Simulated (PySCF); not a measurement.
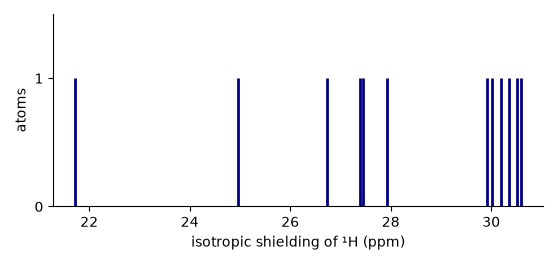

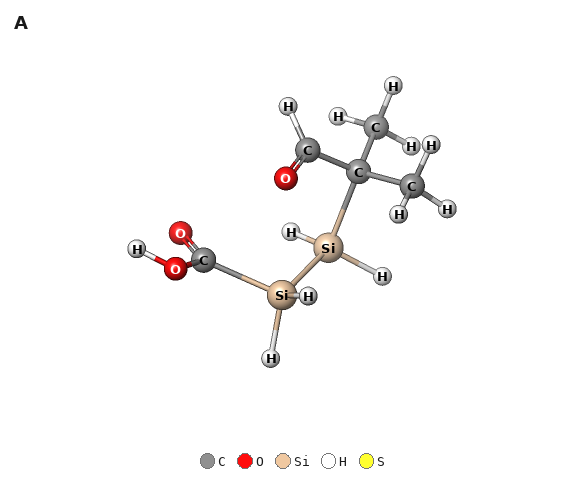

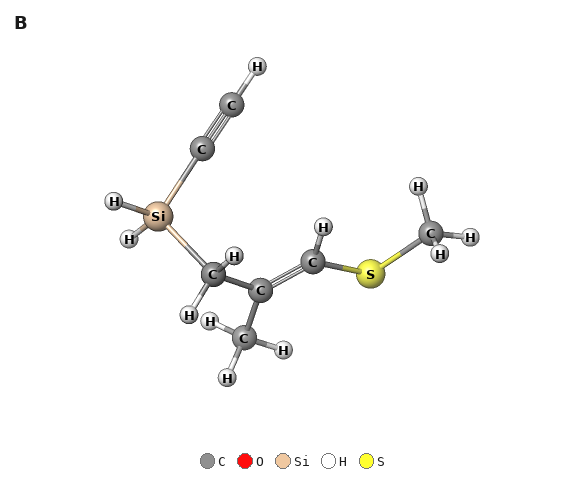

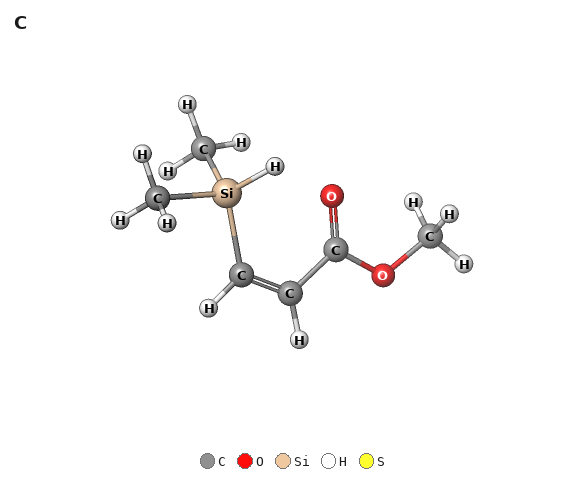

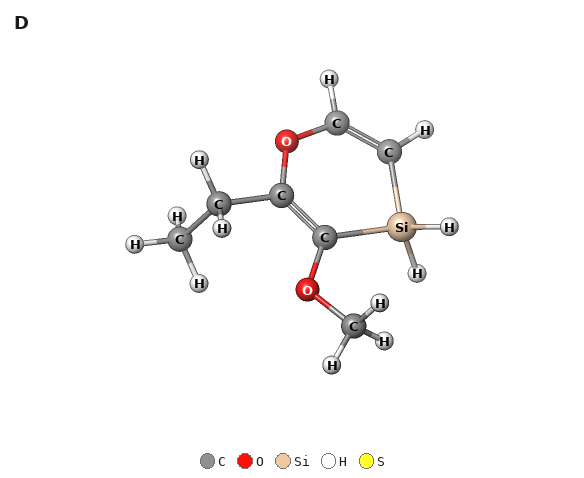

The sticks are computed shieldings of one of the molecules, for one fixed geometry (GFN2-xTB) with near-equal lines merged to their mean. Low shielding means a high chemical shift. Method: GIAO PBE0/pcSseg-1 NMR shielding, non-relativistic, gas phase (PySCF 2.14.0).

### Which molecule gives this pattern?

A, `CC(C)(C=O)[SiH2][SiH2]C(=O)O`. Its 12 H atoms give lines at 21.73, 24.96, 26.74, 27.39, 27.45, 27.92, 29.92, 30.01, 30.20, 30.36, 30.52, 30.58 ppm.

The geometry is semi-empirical. Around Si such bond lengths and angles can be off by a tenth of an ångström or more and by several degrees, and values that hang on the shape move with them.

Cost: 4 timed runs behind this (PBE0/pcSseg-1 NMR shielding; inputs of 21 to 22 atoms) took 1.8 to 3.2 min of wall time each, on one thread of Intel Xeon at 2.5 GHz or Intel Xeon at 2.7 GHz. The hosts were shared, so the times are rough.
